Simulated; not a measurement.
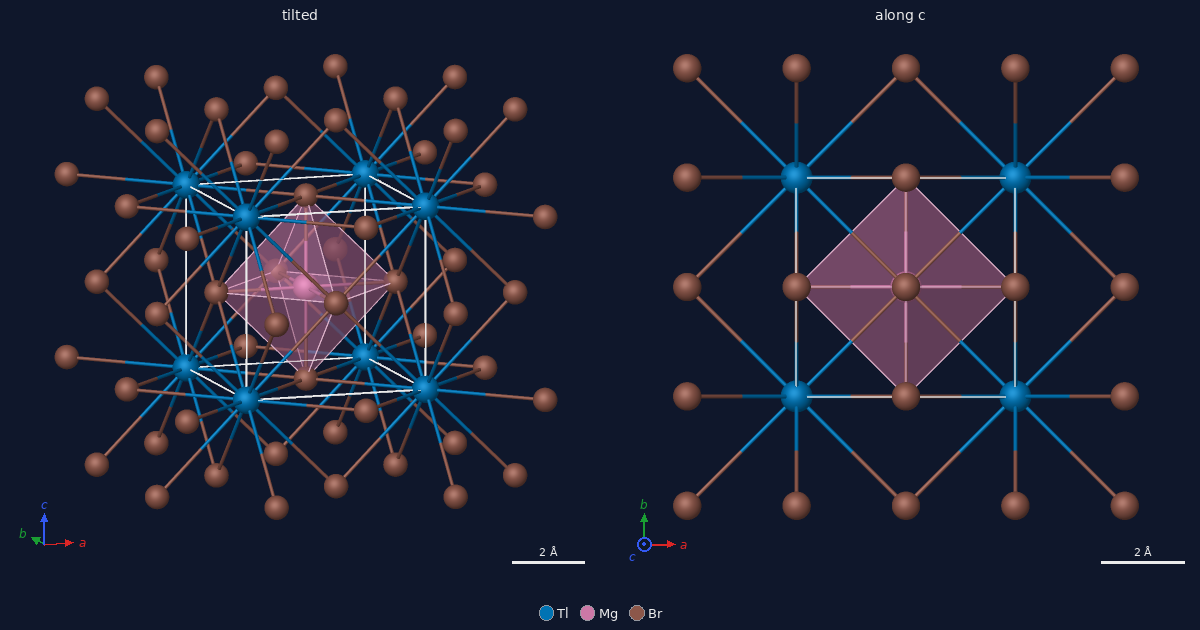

We look at a polyhedral model of the crystal slightly off an axis and along the c axis. Thin lines show the unit cell, with boundary atoms drawn in all their periodic places. Some neighbours outside the box are added.

MgTlBr3, a = 5.287 Å, b = 5.287 Å, c = 5.208 Å, α = 90.00°, β = 90.00°, γ = 90.00°. Strictly the space group is P4/mmm (No. 123, within 0.01 Å). It is a distorted form of a primitive cubic structure, space group Pm-3m (No. 221) within 0.25 Å: cubic perovskite. The cell started as a structure type filled with these elements by a generator (whether the compound takes this form wasn't checked). The cell was then strained or its atoms displaced on purpose. An electronic-structure calculation with the program was run on it.

This one geometry was computed with an electronic-structure code (DFT, plane waves, PAW) at three levels of theory: PBE, HSE06 and r2SCAN. It was relaxed with r2SCAN and then strained.

> How does the band gap change with the level of theory?

PBE: a gap of 2.88 eV, indirect; r2SCAN: a gap of 3.70 eV, indirect; HSE06: a gap of 4.06 eV, indirect.

> Collect the results in a table.

| level | cutoff (eV) | k-mesh of the run's cell | gap (eV) | pressure (GPa) |
| --- | --- | --- | --- | --- |
| PBE | 420 | 6×6×6 | 2.88 | 1.5 |
| HSE06 | 420 | 4×4×4 | 4.06 | 0.9 |
| r2SCAN | 500 | 6×6×6 | 3.70 | 0.5 |

Gaps are taken on the k-mesh, the band path or extra points of each run.

Wall-clock times with 5 atoms in the input: PBE single point, 17 s; r2SCAN single point, 37 s; HSE06 single point, 5.9 min. They ran on 2 threads (processor not recorded). This isn't a like-for-like benchmark. The program was a development build.
